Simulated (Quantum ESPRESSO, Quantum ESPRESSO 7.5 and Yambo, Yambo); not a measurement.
# A GW chain in Yambo: SnF2 (1T monolayer)

Aim: the G0W0 gap of SnF2 (1T monolayer) on PBE, step by step.

Calculated with Quantum ESPRESSO 7.5 and Yambo 5.3.0; PBE and many-body steps on it, plane waves.

### Step 1. The starting structure

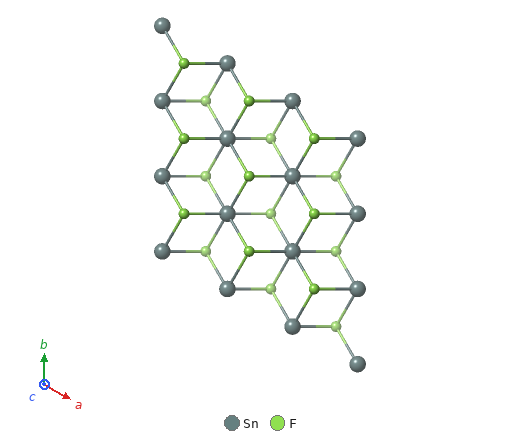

The cell as given, from above (tin teal, fluorine green). 3×3×1 cells are drawn. Some periodic images of atoms are drawn too.

The cell holds 3 atoms: 1 Sn and 2 F. Cell: a = 3.489 Å, b = 3.489 Å, c = 14.000 Å, α = 90.0°, β = 90.0°, γ = 120.0°. Vacuum lies along c.

The structure was relaxed with PBE. The runs that relaxed it are not among those shown.

### Step 2. Ground state

This step: Quantum ESPRESSO 7.5; DFT, PBE, plane waves, norm-conserving pseudopotentials.

The ground-state density comes first.

File pw.in:

```
&control
  calculation = 'scf'
  prefix = 'x'
  outdir = 'o'
  pseudo_dir = 'pseudo'
/
&system
  ibrav = 0
  nat = 3
  ntyp = 2
  ecutwfc = 84.0
  nbnd = 23
  force_symmorphic = .true.
/
&electrons
  conv_thr = 1e-10
  electron_maxstep = 80
  mixing_beta = 0.5
/
ATOMIC_SPECIES
  Sn 118.71 Sn.upf
  F 18.998 F.upf
CELL_PARAMETERS angstrom
  3.4886110692 0.0000000002 0.0000000000
  -1.7443055348 3.0212258097 0.0000000000
  0.0000000000 0.0000000000 14.0000000000
ATOMIC_POSITIONS crystal
  Sn 0.0000000000 0.0000000000 0.5000000000
  F 0.3333333333 0.6666666667 0.5924081708
  F 0.6666666667 0.3333333333 0.4075918292
K_POINTS automatic
  12 12 1 0 0 0
```

Started as:

```console
$ OMP_NUM_THREADS=1 mpirun -n 4 pw.x -nk 4 -in pw.in > pw.out
```

The program printed:

```text
Program PWSCF v.7.5 starts

     This program is part of the open-source Quantum ESPRESSO suite
     for quantum simulation of materials; please cite
         "P. Giannozzi et al., J. Phys.:Condens. Matter 21 395502 (2009);
         "P. Giannozzi et al., J. Phys.:Condens. Matter 29 465901 (2017);
         "P. Giannozzi et al., J. Chem. Phys. 152 154105 (2020);
     in publications or presentations arising from this work. More details at
     Message from routine setup:
     using ibrav=0 with symmetry is DISCOURAGED, use correct ibrav instead

     G-vector sticks info

     bravais-lattice index     =            0
     lattice parameter (alat)  =       6.5925  a.u.
     unit-cell volume          =     995.7731 (a.u.)^3
     number of atoms/cell      =            3
     number of atomic types    =            2
     number of electrons       =        36.00
     number of Kohn-Sham states=           23
     kinetic-energy cutoff     =      84.0000  Ry
     charge density cutoff     =     336.0000  Ry
     scf convergence threshold =      1.0E-10
     mixing beta               =       0.5000
     number of iterations used =            8  plain     mixing
     Exchange-correlation= PBE
                           (   1   4   3   4   0   0   0)

     celldm(1)=   6.592519  celldm(2)=   0.000000  celldm(3)=   0.000000
     celldm(4)=   0.000000  celldm(5)=   0.000000  celldm(6)=   0.000000

     crystal axes: (cart. coord. in units of alat)
               a(1) = (   1.000000   0.000000   0.000000 )
               a(2) = (  -0.500000   0.866025   0.000000 )
               a(3) = (   0.000000   0.000000   4.013058 )

     reciprocal axes: (cart. coord. in units 2 pi/alat)
               b(1) = (  1.000000  0.577350 -0.000000 )
               b(2) = ( -0.000000  1.154701  0.000000 )
               b(3) = (  0.000000 -0.000000  0.249187 )
     Pseudo is Norm-conserving + core correction, Zval = 22.0
     Generated using ONCVPSP code by D. R. Hamann
     Using radial grid of 1628 points,  6 beta functions with:
     Pseudo is Norm-conserving + core correction, Zval =  7.0
     Generated using ONCVPSP code by D. R. Hamann
     Using radial grid of  832 points,  5 beta functions with:
     Sn               22.00   118.71000     Sn( 1.00)
     F                 7.00    18.99800     F ( 1.00)

     12 Sym. Ops., with inversion, found

   Cartesian axes

     site n.     atom                  positions (alat units)
         1        Sn     tau(   1) = (   0.0000000   0.0000000   2.0065292  )
         2        F      tau(   2) = (  -0.0000000   0.5773503   2.3773686  )
         3        F      tau(   3) = (   0.5000000   0.2886751   1.6356898  )

     number of k points=    19
                       cart. coord. in units 2pi/alat
        k(    1) = (   0.0000000   0.0000000   0.0000000), wk =   0.0138889
        k(    2) = (  -0.0000000   0.0962250   0.0000000), wk =   0.0833333
        k(    3) = (  -0.0000000   0.1924501   0.0000000), wk =   0.0833333
        k(    4) = (  -0.0000000   0.2886751   0.0000000), wk =   0.0833333
        k(    5) = (  -0.0000000   0.3849002   0.0000000), wk =   0.0833333
        k(    6) = (  -0.0000000   0.4811252   0.0000000), wk =   0.0833333
        k(    7) = (   0.0000000  -0.5773503   0.0000000), wk =   0.0416667
        k(    8) = (   0.0833333   0.1443376   0.0000000), wk =   0.0833333
        k(    9) = (   0.0833333   0.2405626   0.0000000), wk =   0.1666667
        k(   10) = (   0.0833333   0.3367877   0.0000000), wk =   0.1666667
     [... 7 further rows ...]
        k(   18) = (   0.2500000   0.5292377   0.0000000), wk =   0.1666667
        k(   19) = (   0.3333333   0.5773503   0.0000000), wk =   0.0277778

     Dense  grid:   103553 G-vectors     FFT dimensions: (  40,  40, 160)

     Initial potential from superposition of free atoms

     starting charge      35.9984, renormalised to      36.0000
     Starting wfcs are   21 randomized atomic wfcs +    2 random wfcs

     per-process dynamical memory:    81.9 Mb

     Self-consistent Calculation

     iteration #  1     ecut=    84.00 Ry     beta= 0.50

     total energy              =    -541.69153763 Ry
     estimated scf accuracy    <       0.45423251 Ry

     iteration #  2     ecut=    84.00 Ry     beta= 0.50

     total energy              =    -541.82152979 Ry
     estimated scf accuracy    <       0.15160681 Ry

     iteration #  3     ecut=    84.00 Ry     beta= 0.50

     total energy              =    -541.85016945 Ry
     estimated scf accuracy    <       0.00469662 Ry

     iteration #  4     ecut=    84.00 Ry     beta= 0.50

     total energy              =    -541.85070362 Ry
     estimated scf accuracy    <       0.00061959 Ry

     iteration #  5     ecut=    84.00 Ry     beta= 0.50

     total energy              =    -541.85073326 Ry
     estimated scf accuracy    <       0.00004703 Ry

     iteration #  6     ecut=    84.00 Ry     beta= 0.50

     total energy              =    -541.85074530 Ry
     estimated scf accuracy    <       0.00002622 Ry

     iteration #  7     ecut=    84.00 Ry     beta= 0.50

     total energy              =    -541.85074156 Ry
     estimated scf accuracy    <       0.00000896 Ry

     iteration #  8     ecut=    84.00 Ry     beta= 0.50

     total energy              =    -541.85074290 Ry
     estimated scf accuracy    <       0.00000004 Ry

     iteration #  9     ecut=    84.00 Ry     beta= 0.50

     total energy              =    -541.85074291 Ry
     estimated scf accuracy    <       0.00000001 Ry

     iteration # 10     ecut=    84.00 Ry     beta= 0.50

     total energy              =    -541.85074291 Ry
     estimated scf accuracy    <          9.7E-10 Ry

     iteration # 11     ecut=    84.00 Ry     beta= 0.50

     End of self-consistent calculation

          k = 0.0000 0.0000 0.0000 ( 12989 PWs)   bands (ev):

  -130.7973 -86.5788 -86.5788 -86.5755 -24.6757 -24.4152 -22.8209 -22.8209
   -22.7872 -22.7259 -22.7259  -9.2681  -5.8737  -5.8737  -5.7458  -5.7458
    -5.7071  -3.8720   0.3895   4.2081   4.8857   5.5743   5.8497

          k =-0.0000 0.0962 0.0000 ( 12987 PWs)   bands (ev):

  -130.7973 -86.5789 -86.5789 -86.5755 -24.6624 -24.4377 -22.8134 -22.8107
   -22.7834 -22.7271 -22.7069  -9.2582  -6.0079  -5.9345  -5.8110  -5.7251
    -5.6989  -3.7364   0.5866   4.2824   4.9730   5.0369   5.9674

          k =-0.0000 0.1925 0.0000 ( 12987 PWs)   bands (ev):

  -130.7973 -86.5791 -86.5789 -86.5755 -24.6286 -24.4923 -22.8028 -22.7932
   -22.7710 -22.7306 -22.6405  -9.2275  -6.3274  -6.0617  -5.9636  -5.7065
    -5.6822  -3.4104   1.1095   3.7407   4.6906   5.3036   5.3368

          k =-0.0000 0.2887 0.0000 ( 12965 PWs)   bands (ev):

     [... further k-points ...]

     highest occupied, lowest unoccupied level (ev):    -2.0329    0.3895

!    total energy              =    -541.85074291 Ry
     estimated scf accuracy    <          6.3E-11 Ry

     The total energy is the sum of the following terms:
     one-electron contribution =   -1461.82189728 Ry
     hartree contribution      =     724.40559113 Ry
     xc contribution           =     -76.13264902 Ry
     ewald contribution        =     271.69821227 Ry

     convergence has been achieved in  11 iterations

     XML data file, charge density, pseudopotentials, collected wavefunctions

=------------------------------------------------------------------------------=
   JOB DONE.
=------------------------------------------------------------------------------=
```

Run time: 27 s. Hardware: 4 MPI ranks of Arm Neoverse V1, shared host; peak memory 0.56 GiB; 1.8 min of CPU time.

Numbers from this step:

- total energy: -7372.2549 eV
- gap: 2.422 eV
- k of the valence top: 0.3333, 0.3333, 0
- k of the conduction bottom: 0, 0, 0
- least direct gap: 2.909 eV

The gap is indirect, with the least direct gap 0.49 eV higher.

### Step 3. Bands along the symmetry lines

Levels along a band path, at the cheap level, show where the edges lie and whether the meshes to come will hold them.

File pw.in:

```
&control
  calculation = 'bands'
  prefix = 'x'
  outdir = 'o'
  pseudo_dir = 'pseudo'
/
&system
  ibrav = 0
  nat = 3
  ntyp = 2
  ecutwfc = 84.0
  nbnd = 24
  force_symmorphic = .true.
/
&electrons
  conv_thr = 1e-9
  electron_maxstep = 80
  diago_full_acc = .true.
  diago_thr_init = 5e-6
/
ATOMIC_SPECIES
  Sn 118.71 Sn.upf
  F 18.998 F.upf
CELL_PARAMETERS angstrom
  3.4886110692 0.0000000002 0.0000000000
  -1.7443055348 3.0212258097 0.0000000000
  0.0000000000 0.0000000000 14.0000000000
ATOMIC_POSITIONS crystal
  Sn 0.0000000000 0.0000000000 0.5000000000
  F 0.3333333333 0.6666666667 0.5924081708
  F 0.6666666667 0.3333333333 0.4075918292
K_POINTS crystal
  25
  0.00000000 0.00000000 0.00000000 1
  0.06250000 0.00000000 0.00000000 1
  0.12500000 0.00000000 0.00000000 1
  0.18750000 0.00000000 0.00000000 1
  0.25000000 0.00000000 0.00000000 1
  0.31250000 0.00000000 0.00000000 1
  0.37500000 0.00000000 0.00000000 1
  0.43750000 0.00000000 0.00000000 1
  0.50000000 0.00000000 0.00000000 1
  0.47916667 0.04166667 0.00000000 1
  0.45833333 0.08333333 0.00000000 1
  0.43750000 0.12500000 0.00000000 1
  0.41666666 0.16666666 0.00000000 1
  0.39583333 0.20833333 0.00000000 1
  0.37500000 0.25000000 0.00000000 1
  0.35416666 0.29166666 0.00000000 1
  0.33333333 0.33333333 0.00000000 1
  0.29166666 0.29166666 0.00000000 1
  0.25000000 0.25000000 0.00000000 1
  0.20833333 0.20833333 0.00000000 1
  0.16666666 0.16666666 0.00000000 1
  0.12500000 0.12500000 0.00000000 1
  0.08333333 0.08333333 0.00000000 1
  0.04166667 0.04166667 0.00000000 1
  0.00000000 0.00000000 0.00000000 1
```

The program printed:

```text
[banner, memory and clock lines left out]
Program PWSCF v.7.5 starts

     Atomic positions and unit cell read from directory:
     o/x.save/

     Message from routine setup:
     using ibrav=0 with symmetry is DISCOURAGED, use correct ibrav instead

     G-vector sticks info

     bravais-lattice index     =            0
     lattice parameter (alat)  =       6.5925  a.u.
     unit-cell volume          =     995.7731 (a.u.)^3
     number of atoms/cell      =            3
     number of atomic types    =            2
     number of electrons       =        36.00
     number of Kohn-Sham states=           24
     kinetic-energy cutoff     =      84.0000  Ry
     charge density cutoff     =     336.0000  Ry
     Exchange-correlation= PBE
                           (   1   4   3   4   0   0   0)

     celldm(1)=   6.592519  celldm(2)=   0.000000  celldm(3)=   0.000000
     celldm(4)=   0.000000  celldm(5)=   0.000000  celldm(6)=   0.000000

     crystal axes: (cart. coord. in units of alat)
               a(1) = (   1.000000   0.000000   0.000000 )
               a(2) = (  -0.500000   0.866025   0.000000 )
               a(3) = (   0.000000   0.000000   4.013058 )

     reciprocal axes: (cart. coord. in units 2 pi/alat)
               b(1) = (  1.000000  0.577350 -0.000000 )
               b(2) = ( -0.000000  1.154701  0.000000 )
               b(3) = (  0.000000 -0.000000  0.249187 )
     Pseudo is Norm-conserving + core correction, Zval = 22.0
     Generated using ONCVPSP code by D. R. Hamann
     Using radial grid of 1628 points,  6 beta functions with:
     Pseudo is Norm-conserving + core correction, Zval =  7.0
     Generated using ONCVPSP code by D. R. Hamann
     Using radial grid of  832 points,  5 beta functions with:
     Sn               22.00   118.71000     Sn( 1.00)
     F                 7.00    18.99800     F ( 1.00)

     12 Sym. Ops., with inversion, found

   Cartesian axes

     site n.     atom                  positions (alat units)
         1        Sn     tau(   1) = (   0.0000000   0.0000000   2.0065292  )
         2        F      tau(   2) = (  -0.0000000   0.5773503   2.3773686  )
         3        F      tau(   3) = (   0.5000000   0.2886751   1.6356898  )

     number of k points=    25
                       cart. coord. in units 2pi/alat
        k(    1) = (   0.0000000   0.0000000   0.0000000), wk =   0.0800000
        k(    2) = (   0.0625000   0.0360844   0.0000000), wk =   0.0800000
        k(    3) = (   0.1250000   0.0721688   0.0000000), wk =   0.0800000
[...]
[... 13 further rows ...]
        k(   24) = (   0.0416667   0.0721688   0.0000000), wk =   0.0800000
        k(   25) = (   0.0000000   0.0000000   0.0000000), wk =   0.0800000

     Dense  grid:   103553 G-vectors     FFT dimensions: (  40,  40, 160)

     The potential is recalculated from file :
     o/x.save/charge-density

     Starting wfcs are   21 randomized atomic wfcs +    3 random wfcs

     Band Structure Calculation

     End of band structure calculation

          k = 0.0000 0.0000 0.0000 ( 12989 PWs)   bands (ev):

  -130.7974 -86.5789 -86.5789 -86.5756 -24.6757 -24.4153 -22.8209 -22.8209
   -22.7872 -22.7259 -22.7259  -9.2681  -5.8737  -5.8737  -5.7458  -5.7458
    -5.7071  -3.8721   0.3895   4.2081   4.8857   5.5743   5.5743   5.8497

          k = 0.0625 0.0361 0.0000 ( 12991 PWs)   bands (ev):

[...]
k = 0.1250 0.0722 0.0000 ( 12997 PWs)   bands (ev):

[...]
k = 0.0417 0.0722 0.0000 ( 12987 PWs)   bands (ev):

[...]
k = 0.0000 0.0000 0.0000 ( 12989 PWs)   bands (ev):

[...]
-22.7872 -22.7259 -22.7259  -9.2681  -5.8737  -5.8737  -5.7458  -5.7458
    -5.7071  -3.8721   0.3895   4.2081   4.8857   5.5743   5.5743   5.8497

     XML data file, pseudopotentials, collected wavefunctions
```

It took 8.2 s on 4 MPI ranks; peak memory 0.41 GiB.

This step gave:

* gap: 2.422 eV
* k of the valence top: 0.3333, 0.3333, 0
* k of the conduction bottom: 0, 0, 0
* least direct gap: 2.909 eV

The gap is 2.422 eV, as in the run before at this level.

The electronic bands at the labelled points (eV, zero at the top of the highest filled band):

```csv
point,band 15,band 16,band 17,band 18,band 19,band 20,band 21,band 22
Γ,-3.71,-3.71,-3.67,-1.84,2.42,6.24,6.92,7.61
M,-4.23,-3.69,-3.60,-0.30,2.61,5.64,6.78,8.45
K,-4.59,-3.67,-3.67,0.00,3.90,3.90,5.89,10.48
Γ,-3.71,-3.71,-3.67,-1.84,2.42,6.24,6.92,7.61
```

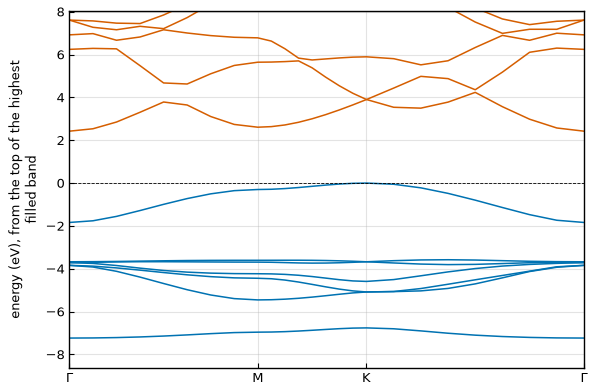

Electronic bands along the path; lines of filled and empty bands in two colours.

### Step 4. Empty states on the mesh, 9×9×1 mesh, 134 bands

The sums over transitions need many empty states on a uniform mesh; this step solves for them.

File pw.in:

```
&control
  calculation = 'nscf'
  prefix = 'x'
  outdir = 'o'
  pseudo_dir = 'pseudo'
/
&system
  ibrav = 0
  nat = 3
  ntyp = 2
  ecutwfc = 84.0
  nbnd = 134
  force_symmorphic = .true.
/
&electrons
  conv_thr = 1e-9
  electron_maxstep = 80
  diago_full_acc = .true.
  diago_thr_init = 5e-6
/
ATOMIC_SPECIES
  Sn 118.71 Sn.upf
  F 18.998 F.upf
CELL_PARAMETERS angstrom
  3.4886110692 0.0000000002 0.0000000000
  -1.7443055348 3.0212258097 0.0000000000
  0.0000000000 0.0000000000 14.0000000000
ATOMIC_POSITIONS crystal
  Sn 0.0000000000 0.0000000000 0.5000000000
  F 0.3333333333 0.6666666667 0.5924081708
  F 0.6666666667 0.3333333333 0.4075918292
K_POINTS automatic
  9 9 1 0 0 0
```

The program printed:

```text
[banner, memory and clock lines left out]
Program PWSCF v.7.5 starts

     Atomic positions and unit cell read from directory:
     o/x.save/

     Message from routine setup:
     using ibrav=0 with symmetry is DISCOURAGED, use correct ibrav instead

     G-vector sticks info

     bravais-lattice index     =            0
     lattice parameter (alat)  =       6.5925  a.u.
     unit-cell volume          =     995.7731 (a.u.)^3
     number of atoms/cell      =            3
     number of atomic types    =            2
     number of electrons       =        36.00
     number of Kohn-Sham states=          134
     kinetic-energy cutoff     =      84.0000  Ry
     charge density cutoff     =     336.0000  Ry
     Exchange-correlation= PBE
                           (   1   4   3   4   0   0   0)

     celldm(1)=   6.592519  celldm(2)=   0.000000  celldm(3)=   0.000000
     celldm(4)=   0.000000  celldm(5)=   0.000000  celldm(6)=   0.000000

     crystal axes: (cart. coord. in units of alat)
               a(1) = (   1.000000   0.000000   0.000000 )
               a(2) = (  -0.500000   0.866025   0.000000 )
               a(3) = (   0.000000   0.000000   4.013058 )

     reciprocal axes: (cart. coord. in units 2 pi/alat)
               b(1) = (  1.000000  0.577350 -0.000000 )
               b(2) = ( -0.000000  1.154701  0.000000 )
               b(3) = (  0.000000 -0.000000  0.249187 )
     Pseudo is Norm-conserving + core correction, Zval = 22.0
     Generated using ONCVPSP code by D. R. Hamann
     Using radial grid of 1628 points,  6 beta functions with:
     Pseudo is Norm-conserving + core correction, Zval =  7.0
     Generated using ONCVPSP code by D. R. Hamann
     Using radial grid of  832 points,  5 beta functions with:
     Sn               22.00   118.71000     Sn( 1.00)
     F                 7.00    18.99800     F ( 1.00)

     12 Sym. Ops., with inversion, found

   Cartesian axes

     site n.     atom                  positions (alat units)
         1        Sn     tau(   1) = (   0.0000000   0.0000000   2.0065292  )
         2        F      tau(   2) = (  -0.0000000   0.5773503   2.3773686  )
         3        F      tau(   3) = (   0.5000000   0.2886751   1.6356898  )

     number of k points=    12
                       cart. coord. in units 2pi/alat
        k(    1) = (   0.0000000   0.0000000   0.0000000), wk =   0.0246914
        k(    2) = (  -0.0000000   0.1283001   0.0000000), wk =   0.1481481
        k(    3) = (  -0.0000000   0.2566001   0.0000000), wk =   0.1481481
[...]
k(   11) = (   0.2222222   0.5132002   0.0000000), wk =   0.2962963
        k(   12) = (   0.3333333   0.5773503   0.0000000), wk =   0.0493827

     Dense  grid:   103553 G-vectors     FFT dimensions: (  40,  40, 160)

     The potential is recalculated from file :
     o/x.save/charge-density

     Starting wfcs are   21 randomized atomic wfcs +  113 random wfcs

     Band Structure Calculation

     End of band structure calculation

          k = 0.0000 0.0000 0.0000 ( 12989 PWs)   bands (ev):

  -130.7974 -86.5789 -86.5789 -86.5756 -24.6757 -24.4153 -22.8209 -22.8209
   -22.7872 -22.7259 -22.7259  -9.2681  -5.8738  -5.8738  -5.7458  -5.7458
    -5.7071  -3.8721   0.3895   4.2081   4.8857   5.5743   5.5743   5.8497
[...]
[... 5 further rows ...]
[...]
51.1777  51.6153  51.6153  52.1202  52.7210  52.7211

          k =-0.0000 0.1283 0.0000 ( 12999 PWs)   bands (ev):

[...]
[... 5 further rows ...]
[...]
50.1520  50.5097  50.7290  50.9810  51.2485  51.3510

          k =-0.0000 0.2566 0.0000 ( 12969 PWs)   bands (ev):

[...]
29.1989  29.3114  29.3484  29.8772  30.6147  31.6399  31.8739  31.9221
     [... 5 further rows ...]
    46.7020  46.7427  47.0523  47.8768  48.0611  48.2141  48.6651  48.8881
    48.9789  49.3405  49.9568  50.2571  50.6200  50.7660

          k =-0.0000 0.3849 0.0000 ( 12942 PWs)   bands (ev):

     [... further k-points ...]

     highest occupied, lowest unoccupied level (ev):    -2.0329    0.3895

     XML data file, pseudopotentials, collected wavefunctions
```

Elapsed: 47 s, on 4 MPI ranks; peak memory 0.87 GiB; 3.1 min of CPU time.

This step gave:

```
gap                                                           : 2.422 eV
k of the valence top                                          : 0.3333, 0.3333, 0
k of the conduction bottom                                    : 0, 0, 0
least direct gap                                              : 3.017 eV
k points computed                                             : 12
lowest point of the top converged band, above the valence top : 49.54 eV
```

On this mesh the gap is 2.422 eV.

(Continued in part 2 of 2.)

[Paths, hosts, dates, memory and timing lines, banners, echoed tables and standing remarks are left out of the program output.]

[Logs are printed without paths, hosts, clocks, repeated set-up lines and the standing remarks that a program may print on its own settings, such as how far it seeks lower states.]

[Runs of the session that timed out or met a known fault of the program may be left out.]

[Hosts, paths, dates, database ids (printed as entryN), source tags and the programs' standing remarks are cut or masked in the printed files.]
